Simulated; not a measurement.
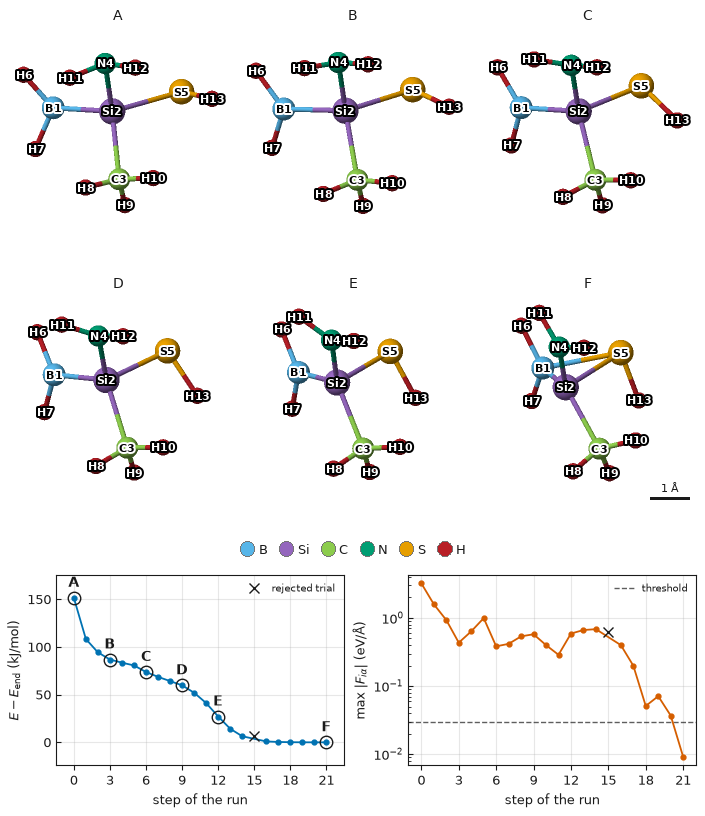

Frames of a relaxation of CH8BNSSi (coarse preliminary run), marked on the history of the run. A ball-and-stick model, seen at a tilt.

The start comes from a force field.

These are results of an electronic-structure code, RKS PBE-D4/def2-SVP, not measurements.

The input:
```yaml
crystal:
  periodic: [false, false, false]
  atoms:
    - {symbol: B, position_ang: [-0.904800, 0.842700, 1.625700]}
    - {symbol: Si, position_ang: [0.229600, 0.253800, 0.214100]}
    - {symbol: C, position_ang: [-0.799600, -0.189400, -1.311200]}
    - {symbol: N, position_ang: [1.200000, -1.172100, 0.788700]}
    - {symbol: S, position_ang: [1.629600, 1.801900, -0.303900]}
    - {symbol: H, position_ang: [-0.797100, 0.469100, 2.699600]}
    - {symbol: H, position_ang: [-2.035800, 1.158000, 1.314700]}
    - {symbol: H, position_ang: [-1.451800, -0.974100, -1.045800]}
    - {symbol: H, position_ang: [-1.312300, 0.720600, -1.613600]}
    - {symbol: H, position_ang: [-0.084300, -0.550100, -2.072500]}
    - {symbol: H, position_ang: [0.407300, -1.930900, 0.982900]}
    - {symbol: H, position_ang: [1.741600, -1.498900, 0.015500]}
    - {symbol: H, position_ang: [2.198000, 1.034700, -1.279300]}
basis:
  gaussian: {orbitals: def2-SVP}
hamiltonian: {xc: pbe, dispersion: d4}
relax: {f_tol: 0.03, max_steps: 200}
```

Command:
```bash
dft run in.yaml --threads 4 --pin off --events-out ev --progress --plain --max-ram 10444MiB
```

**Describe the path.**

H13 moves most after the best rigid fit: 2.18 Å. Largest moves by element: H 2.18 Å, S 0.83 Å, N 0.78 Å, Si 0.67 Å, B 0.57 Å, C 0.42 Å. Near-neighbour distances that change, for instance: B1–S5 3.327 → 2.044 Å, Si2–S5 2.151 → 2.431 Å, Si2–N4 1.818 → 1.720 Å, N4–H11 1.114 → 1.022 Å. Bond angles that change, for instance: B1–Si2–S5 110.1° → 54.2°, Si2–N4–H11 102.1° → 120.6°, B1–Si2–C3 110.2° → 128.4°. Among other motions, groups turn about Si2–S5 by about 85°. After 20 accepted moves (21 points after the start) the energy has fallen by 151.6 kJ/mol. The largest force component goes from 3.2 to 0.0091 eV/Å. The line search rejected the trial step at point 15 of the run, counted from 0. From step 0 to 3: H13 moves most (0.29 Å), energy −64.7 kJ/mol. From step 3 to 6: H13 moves most (0.55 Å), energy −13.1 kJ/mol. From step 6 to 9: H13 moves most (0.54 Å), energy −14.0 kJ/mol. From step 9 to 12: H13 moves most (0.58 Å), energy −32.7 kJ/mol. From step 12 to 21: H13 moves most (0.42 Å), energy −27.1 kJ/mol.

| step | E − E(0), kJ/mol | largest force component, eV/Å | note |
| --- | --- | --- | --- |
| 0 | 0.00 | 3.2171 |  |
| 1 | -43.16 | 1.5896 |  |
| 2 | -57.18 | 0.9305 |  |
| 3 | -64.66 | 0.4335 |  |
| 4 | -67.99 | 0.6356 |  |
| 5 | -70.86 | 0.9942 |  |
| 6 | -77.77 | 0.3828 |  |
| 7 | -82.87 | 0.4164 |  |
| 8 | -87.28 | 0.5366 |  |
| 9 | -91.76 | 0.5761 |  |
| 10 | -99.52 | 0.3988 |  |
| 11 | -110.33 | 0.2876 |  |
| 12 | -124.48 | 0.5897 |  |
| 13 | -137.30 | 0.6645 |  |
| 14 | -145.16 | 0.6844 |  |
| 15 | -144.66 | 0.6133 | rejected |
| 16 | -150.58 | 0.3991 |  |
| 17 | -151.15 | 0.1992 |  |
| 18 | -151.39 | 0.0509 |  |
| 19 | -151.50 | 0.0709 |  |
| 20 | -151.53 | 0.0368 |  |
| 21 | -151.55 | 0.0091 |  |

Time and hardware: the run behind this (13 atoms in its input) needed 35 s of wall time on 4 threads of Arm Neoverse V2. The host was shared, and the program was a development build.
